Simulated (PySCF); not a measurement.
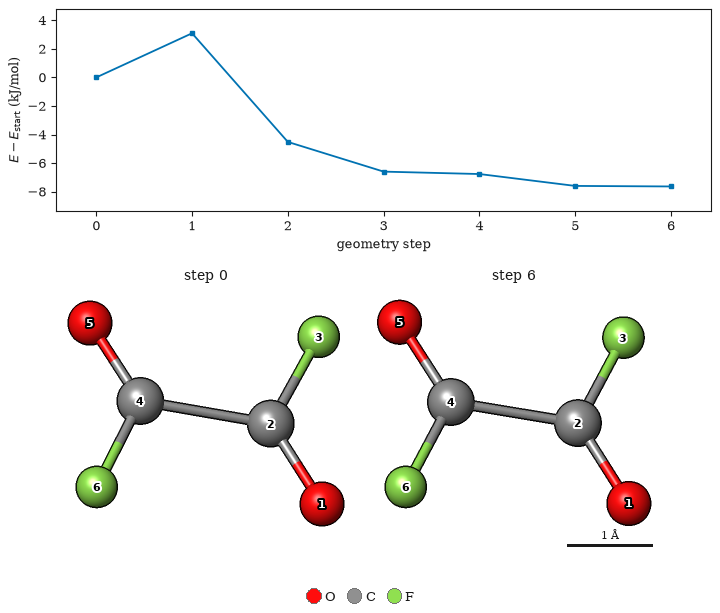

First and last geometry of a relaxation of C₂O₂F₂, with the history of the run. A ball-and-stick model, seen from a free direction.

The start comes from GFN2-xTB. Its atoms were then displaced at random by about 0.01 Å.

These are results of PySCF 2.14.0, density-fitted response routines, PBE0-D3(BJ)/def2-SVP geometry optimisation, gas phase, not measurements. 

What do the curves and the structures tell?

It converged. F3 moves most after the best rigid fit: 0.042 Å. By element the largest moves are F 0.042 Å, C 0.033 Å, O 0.024 Å. Near-neighbour distances that change, for instance: C2–C4 1.572 → 1.530 Å, C2–F3 1.349 → 1.316 Å, C4–O5 1.152 → 1.178 Å. After 6 geometry steps the energy has fallen by 7.64 kJ/mol.

Run time: the PBE0-D3(BJ)/def2-SVP geometry optimisation behind this (6 atoms in its input) took 14 s of wall time on one thread of Intel Xeon Platinum 8375C, with a peak memory of 0.36 GiB. The host was shared, so the time is rough.
